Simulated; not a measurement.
# 2H-GdCl2 monolayer in a perpendicular field, part 3 of 3

What dipole does a perpendicular field induce in the 2H-GdCl2 monolayer, and does the gap follow? A positive field points along +c.

Plane-wave DFT, r2SCAN-D4, built-in PAW.

So far, gap along the path (eV): 0.896 in steps 3, 4, 5, 6 and 7.

## Step 8: Atoms held, field 0.35 V/Å

Contents of input.yaml:

```yaml
crystal:
  lattice:
    - [3.7425301267, 0.0, 0.0]
    - [-1.8712650633, 3.2411261641, 0.0]
    - [0.0, 0.0, 21.4970577349]
  atoms:
    - { symbol: Cl, position: [0.3333333333, 0.6666666667, 0.4186619449], spin: 0.01 }
    - { symbol: Gd, position: [0.0, 0.0, 0.5], spin: 7.3 }
    - { symbol: Cl, position: [0.3333333333, 0.6666666667, 0.5813380551], spin: 0.01 }
magnetization:
  spin_polarized: true
kpoints:
  mp_grid: { grid: [12, 12, 1] }
  band_path:
    path: [[0, 0, 0], [0.5, 0, 0], [0.33333333, 0.33333333, 0], [0, 0, 0]]
    npoints: 16
hamiltonian:
  xc: r2scan
  dispersion: d4
scf:
  occupations: { method: fermi_dirac, width: 0.05 }
  convergence: { dr2_threshold: 1.0e-10 }
efield:
  axis: 3
  dipole_correction: true
  ramp_position: 0.9132
  ramp_width: 0.1736
  amplitude: 0.35
output:
  dos: { projected: true, e_range: [-6, 5] }
  bader: true
  write_potential: true
  write_density: true
  volumetric_format: npy
  elf: true
```

Command:

```
$ dft run input.yaml --threads 4 --pin off --max-ram 6144MiB --backend cpu --events-out ev --progress --plain --runs-dir out
```

Numbers of over 12 decimals in the logs are rounded to 6 here.

What it wrote:

```text
[...]
Crystal: 3 atoms, lattice volume = 260.760 Å³
Basis set: ecut = 500 eV, 6595 PW (Γ), exchange–correlation on 120×120×640 points (64 copies of the dense FFT grid, shifted against one another)
Bands: 24, of which v1, the nominal top of the filled ones, is band 16 counted from 1 (15 counted from 0)
Symmetry: 6 space group operations
[...]
k-point 18 ↓: bands = [... 12 lower, 0.3368, 0.3495, 0.3653, 0.3772, 0.4560, 0.5321, 0.5381, 1.6411, ... 4 higher]
--- Bader charges: 3 sites ---
  site symbol  charge [e]  shift [e]    m [muB]
     0     Cl     -0.7616     0.0000     0.1062
     1     Gd      1.4995     0.0001     7.7927
     2     Cl     -0.7379     0.0000     0.1010
  estimated error of the sums over rays = 2.9e-4 e
[key lines of the parts left out:]
SCF converged after 18 iterations
Magnetization: 8.0000 μB (20.0000 up, 12.0000 down)
Free energy (F): -11520.511945 eV
Fermi energy:    -0.331226 eV
Dipole field:    D = 0.072874 V/Å  (p = 0.105015 e·Å, saw-weighted, corrected)
```

Run time: 29 s. Hardware: 4 threads of Intel Xeon Platinum 8375C at 2.90GHz (Ice Lake), shared host; peak memory 1.3 GiB; 1.9 min of CPU time.

The dipole is 0.105 e·Å, and the gap 0.896 eV.

## Step 9: Response, atoms held

This step: plane-wave DFT, r2SCAN-D4, built-in PAW; response to a field along the normal, atoms held.

The dipoles give the slope, and the difference of two potentials shows where the field is screened.

Numbers from this step:

- equivalent conductor thickness p/(ε₀AE): 4.474 Å
- distance between the outer atoms: 3.497 Å

The dipole of the cell by applied field:

| applied field (V/Å) | dipole of the cell (e·Å) |
| --- | --- |
| -0.200 | -0.0600 |
| -0.100 | -0.0300 |
| 0.000 | 0 |
| 0.100 | 0.0300 |
| 0.200 | 0.0600 |
| 0.350 | 0.105 |

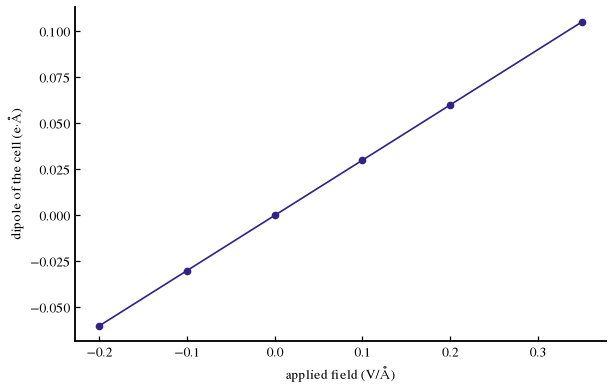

Dipole of the cell against applied field.

The total moment stays at 8.00 μB for applied field from -0.2 to 0.35 V/Å.

Local field over the applied field, running mean. From the potentials at -0.1 and 0.1 V/Å; running mean over 2.5 Å. The local field over applied field by z:

| z (Å) | local field over applied field |
| --- | --- |
| 5 | 0.999 |
| 6 | 0.987 |
| 7 | 0.885 |
| 8 | 0.595 |
| 9 | 0.305 |
| 10 | 0.192 |
| 11 | 0.194 |
| 12 | 0.221 |
| 13 | 0.437 |
| 14 | 0.756 |
| 15 | 0.959 |
| 16 | 0.996 |
| 17 | 1.000 |

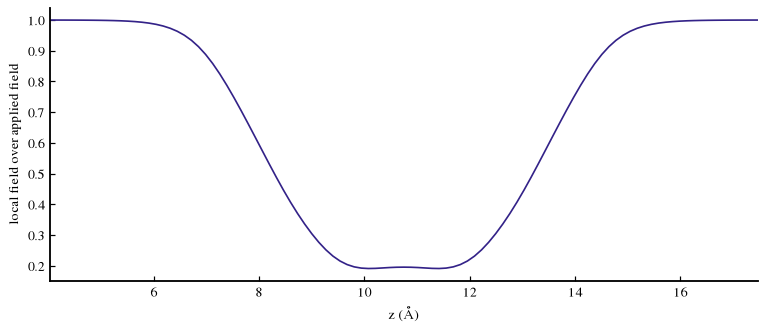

Local field over applied field, plotted against z.

The induced electron density oscillates, so the rows of the table below give means over windows of 1 Å about each position, cut where the curve ends. Its maxima inside the range that stand out by 2 % of the span (Å: e/Å³ per V/Å): 8.2: 0.00357, 10.3: 2.4e-4, 11.7: 7.8e-4. Its minima: 9.8: -7.8e-4, 11.2: -2.4e-4, 13.3: -0.00357.

Electrons, planar mean, per unit field. Table of induced electron density by z; means over each step:

| z (Å) | induced electron density (e/Å³ per V/Å) |
| --- | --- |
| 5 | 4.6e-6 |
| 6 | 6.1e-5 |
| 7 | 6.9e-4 |
| 8 | 0.00290 |
| 9 | 0.00102 |
| 10 | -2.8e-4 |
| 11 | -1.4e-5 |
| 12 | 1.3e-4 |
| 13 | -0.00251 |
| 14 | -0.00177 |
| 15 | -2.1e-4 |
| 16 | -1.7e-5 |
| 17 | -1.4e-6 |

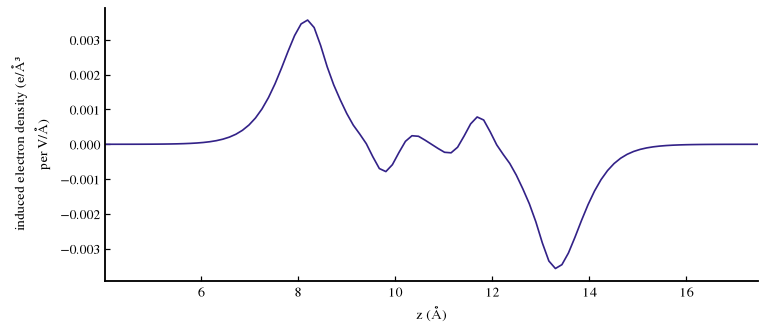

Induced electron density, plotted against z.

By hand: between -0.1 and 0.1 V/Å the dipole changes by 0.05998 e·Å, a slope of 0.2999 e·Å²/V. A perfect conductor of thickness t has p = ε₀AEt, so t = 180.95 × 0.2999 / 12.130 = 4.47 Å (e/ε₀ = 180.95 V·Å, A in Å²).

The induced dipole is that of a conductor 4.47 Å thick.

## Step 10: The same run with other settings: basis.xc_grid = 3 and crystal.symmetry = {"detect": false}

This step: plane-wave DFT, r2SCAN-D4, built-in PAW.

A run with a changed input: it repeats the earlier run at 0.1 V/Å with basis.xc_grid to 3 and crystal.symmetry to detect: false.

input.yaml, the sections that differ from step 8:

```yaml
crystal:
  lattice:
    - [3.7425301267, 0.0, 0.0]
    - [-1.8712650633, 3.2411261641, 0.0]
    - [0.0, 0.0, 21.4970577349]
  atoms:
    - { symbol: Cl, position: [0.3333333333, 0.6666666667, 0.4186619449], spin: 0.01 }
    - { symbol: Gd, position: [0.0, 0.0, 0.5], spin: 7.3 }
    - { symbol: Cl, position: [0.3333333333, 0.6666666667, 0.5813380551], spin: 0.01 }
  symmetry: { detect: false }
efield:
  axis: 3
  dipole_correction: true
  ramp_position: 0.9405
  ramp_width: 0.1191
  amplitude: 0.1
output:
  write_potential: true
  write_density: true
  volumetric_format: npy
basis:
  xc_grid: 3
# magnetization, kpoints, hamiltonian, scf: as in step 8
```

What it wrote:

```text
[...]
Crystal: 3 atoms, lattice volume = 260.760 Å³
Basis set: ecut = 500 eV, 6595 PW (Γ), exchange–correlation on 90×90×480 points (27 copies of the dense FFT grid, shifted against one another)
Bands: 24, of which v1, the nominal top of the filled ones, is band 16 counted from 1 (15 counted from 0)
Symmetry: 1 space group operations
k-points: 74 of 144 (time reversal used)
[...]
Starting moments: Σ|m| = 7.32 μB on 3 of 3 sites
[...]
SCF iter   1: F=—  HF=-11518.663599 eV  |F-HF|=—  |Δ(HF+E_count)|=         —  Δρ=1.53e-2 (↑8.46e-3 ↓1.53e-2)  dr2=1.01e0  dr2_τ=2.17e-2  dr2_m=2.19e-1  M=7.556 μB ∫|m|=7.606 μB  β_m=1.00  ethr=3.10e-3  p=-0.000 e·Å  D=-3.68e-9 V/Å  ΔV_dip=0.00 eV  dr2_dipole=5.06e-3  V_vac-E_F(+/−)=5.99/4.16 eV  ⟨swp⟩=8.1  Hψ=18932  notcnv=0
[...]
SCF iter  17: F=-11520.495073 eV  HF=-11520.495073 eV  |F-HF|=1.64e-10  |Δ(HF+E_count)|=  1.96e-10  Δρ=3.68e-8 (↑3.39e-8 ↓3.68e-8)  dr2=9.45e-12  dr2_τ=1.99e-13  dr2_m=1.58e-13  M=8.000 μB ∫|m|=8.067 μB  ethr=1.00e-12  p=0.030 e·Å  D=2.08e-2 V/Å  ΔV_dip=-0.45 eV  dr2_dipole=5.71e-16  V_vac-E_F(+/−)=4.84/3.46 eV  ⟨swp⟩=3.8  Hψ=10330  notcnv=0
SCF 1 converged in 17 iterations: F = -11520.495073 eV  dr2 = 9.45e-12
[...]
SCF converged after 17 iterations
Magnetization: 8.0000 μB (20.0000 up, 12.0000 down)
Absolute magnetization: 8.0652 μB (∫|ρ↑−ρ↓|, with the PAW one-centre terms)
[...]
Per-site moments (μB) at R_I (Å): [(0.011376, 1.146587), (7.300029, 1.146587), (0.010938, 1.146587)]
Free energy (F): -11520.495073 eV
[...]
Internal energy: -11520.495064 eV  (E = F + TS)
E sigma→0 (E₀):  -11520.495068 eV
Entropy (-TS):   -0.000009 eV (-0.003 meV/atom)
Fermi energy:    -0.327918 eV
Dipole field:    D = 0.020811 V/Å  (p = 0.029990 e·Å, saw-weighted, corrected)
Work function:   not extracted (applied field tilts the vacuum); planar V_es + V_field profile in the machine report
[...]
--- Band table (eV; the first three rows and the last of 148) ---
  k-point 0 ↑: bands = [... 12 lower, -6.7662, -6.7268, -5.4164, -5.4164, -5.2480, -5.0504, -5.0504, -0.7231, ... 4 higher]
  k-point 1 ↑: bands = [... 12 lower, -6.7371, -6.7348, -5.5766, -5.3967, -5.3384, -5.1050, -5.0685, -0.7921, ... 4 higher]
  k-point 2 ↑: bands = [... 12 lower, -6.7545, -6.6684, -5.9531, -5.5720, -5.3528, -5.2457, -5.1293, -1.0001, ... 4 higher]
  k-point 73 ↓: bands = [... 12 lower, 0.3525, 0.3676, 0.3769, 0.4162, 0.4815, 0.4846, 0.5900, 0.6530, ... 4 higher]
```

It took 66 s on 4 threads; peak memory 1.8 GiB.

This step gave:

- site moments: 0.01138, 7.300, 0.01094 μB
- dipole along the normal: 0.02999 e·Å
- gap along the path: 0.8956 eV
- gap, the smaller of path and mesh: 0.8956 eV

Deep bands are left out, so band numbers here count from the lowest band kept and differ from the log's. Electronic bands along the path, in eV, zero at the Fermi level of the run, which the smearing sets inside the gap; # counts the bands kept:

| point | up #14 | up #15 | up #16 | up #17 | down #7 | down #8 | down #9 | down #10 |
| --- | --- | --- | --- | --- | --- | --- | --- | --- |
| Γ | -0.40 | 1.33 | 1.33 | 1.63 | 0.50 | 0.81 | 0.81 | 0.83 |
| M | -1.14 | 2.69 | 3.11 | 3.68 | 0.68 | 0.70 | 0.70 | 0.74 |
| K | -0.49 | 2.14 | 3.12 | 3.34 | 0.67 | 0.68 | 0.70 | 0.71 |
| Γ | -0.40 | 1.33 | 1.33 | 1.63 | 0.50 | 0.81 | 0.81 | 0.83 |

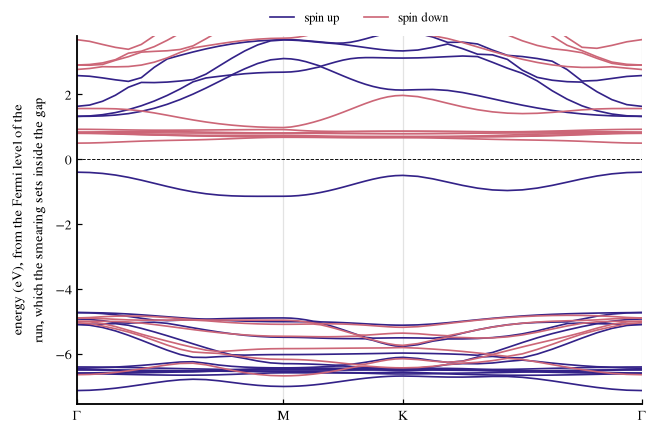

Electronic bands along the path; the two colours are the two spins.

| quantity | this run | earlier run | difference |
| --- | --- | --- | --- |
| dipole along the normal (e·Å) | 0.02999 | 0.02999 | -5.2e-8 |
| gap along the path (eV) | 0.8956 | 0.8956 | 0 |
| total moment (μB) | 8.000 | 8.000 | -8.2e-11 |

Nothing in the table moves by 0.01 in its unit (for the dipole 0.5 % and 5e-5 e·Å). The run took 17 SCF cycles against 18.

No band crosses the Fermi level on this path.

## Step 11: A changed input

Another changed input: it repeats the earlier run at 0.1 V/Å with scf.occupations.width from 0.05 to 0.3.

input.yaml, as its differences from that of step 10:

```diff
@@ -9,3 +9,2 @@
     - { symbol: Cl, position: [0.3333333333, 0.6666666667, 0.5813380551], spin: 0.01 }
-  symmetry: { detect: false }
 magnetization:
@@ -21,3 +20,3 @@
 scf:
-  occupations: { method: fermi_dirac, width: 0.05 }
+  occupations: { method: fermi_dirac, width: 0.3 }
   convergence: { dr2_threshold: 1.0e-10 }
@@ -33,3 +32 @@
   volumetric_format: npy
-basis:
-  xc_grid: 3
```

What it wrote:

```text
band count auto-derived: 29 (N_el = 32.0; filled up to band 16; 24 by the electrons, moments and atoms)
[...]
Crystal: 3 atoms, lattice volume = 260.760 Å³
Basis set: ecut = 500 eV, 6595 PW (Γ), exchange–correlation on 120×120×640 points (64 copies of the dense FFT grid, shifted against one another)
Bands: 29, of which v1, the nominal top of the filled ones, is band 16 counted from 1 (15 counted from 0)
Symmetry: 6 space group operations
k-points: 19 of 144 (time reversal used)
[...]
Starting moments: Σ|m| = 7.32 μB on 3 of 3 sites
[...]
SCF iter  19: F=-11520.581661 eV  HF=-11520.581661 eV  |F-HF|=3.64e-12  |Δ(HF+E_count)|=  4.57e-10  Δρ=3.88e-8 (↑1.24e-8 ↓3.88e-8)  dr2=2.54e-12  dr2_τ=8.52e-14  dr2_m=1.36e-12  M=7.767 μB ∫|m|=7.839 μB  ethr=1.00e-12  p=0.030 e·Å  D=2.08e-2 V/Å  ΔV_dip=-0.45 eV  dr2_dipole=2.68e-14  V_vac-E_F(+/−)=4.95/3.57 eV  ⟨swp⟩=3.6  Hψ=3175  notcnv=0
SCF 1 converged in 19 iterations: F = -11520.581661 eV  dr2 = 2.54e-12
[...]
SCF converged after 19 iterations
[...]
Magnetization: 7.7674 μB (19.8837 up, 12.1163 down)
Absolute magnetization: 7.8380 μB (∫|ρ↑−ρ↓|, with the PAW one-centre terms)
[...]
Per-site moments (μB) at R_I (Å): [(0.00477014, 1.146587), (7.157027, 1.146587), (0.00422337, 1.146587)]
Free energy (F): -11520.581661 eV
[...]
Internal energy: -11520.300673 eV  (E = F + TS)
E sigma→0 (E₀):  -11520.441167 eV
Entropy (-TS):   -0.280988 eV (-93.663 meV/atom)
Fermi energy:    -0.438232 eV
Dipole field:    D = 0.020830 V/Å  (p = 0.030017 e·Å, saw-weighted, corrected)
Work function:   not extracted (applied field tilts the vacuum); planar V_es + V_field profile in the machine report
[...]
--- Band table (eV; the first three rows and the last of 38) ---
  k-point 0 ↑: bands = [... 12 lower, -6.2127, -6.1238, -5.3603, -5.3603, -5.1638, -4.9602, -4.9602, -0.6052, ... 9 higher]
  k-point 1 ↑: bands = [... 12 lower, -6.1907, -6.1332, -5.5080, -5.3370, -5.2304, -5.0139, -4.9937, -0.6715, ... 9 higher]
  k-point 2 ↑: bands = [... 12 lower, -6.1549, -6.1539, -5.8289, -5.4248, -5.2838, -5.1541, -5.0682, -0.8761, ... 9 higher]
  k-point 18 ↓: bands = [... 12 lower, 0.6963, 0.7474, 0.8008, 0.8027, 0.9016, 0.9685, 0.9901, 1.7139, ... 9 higher]
```

The job ended after 49 s (4 threads; peak memory 1.3 GiB).

| quantity | this run | earlier run | difference |
| --- | --- | --- | --- |
| dipole along the normal (e·Å) | 0.03002 | 0.02999 | 2.7e-5 |
| gap along the path (eV) | 1.076 | 0.8956 | 0.18 |
| total moment (μB) | 7.767 | 8.000 | -0.23 |

What moves beyond 0.01 in its unit (for the dipole 0.5 % and 5e-5 e·Å): gap along the path (+0.181 eV) and total moment (-0.233 μB).

The change shows in the results, which are not taken further.

## Step 12: Outcome

| Quantity | Value |
| --- | --- |
| gap without field | 0.896 eV |
| ionisation energy, upper face | 4.58 eV |
| electron affinity, upper face | 3.68 eV |
| equivalent conductor thickness, atoms held | 4.47 Å |

What this shows: The induced dipole equals that of a perfect conductor 4.47 Å thick, while the outer atoms lie 3.50 Å apart; an out-of-plane ε follows only once a thickness t is chosen, by 1 − 1/ε = 4.47 Å / t. The gap stays within 0.01 eV of 0.90 eV over the fields run, up to 0.35 V/Å in size. Semilocal functionals give gaps that are too small, and excitons are not included. The magnetic order is the one reached from the typed start; other orders were not compared. Spin-orbit coupling is left out, which matters for the bands of elements this heavy.

[Logs are printed without paths, hosts, clocks, repeated set-up lines and the standing remarks that a program may print on its own settings, such as how far it seeks lower states.]

[Hosts, paths, dates, database ids (printed as entryN), source tags and the programs' standing remarks are cut or masked in the printed files.]

[Maps of the electrostatic potential energy from the program leave out the sawtooth potential of an applied field or a dipole correction, so their vacuum need not be flat; planar profiles and work functions include it.]
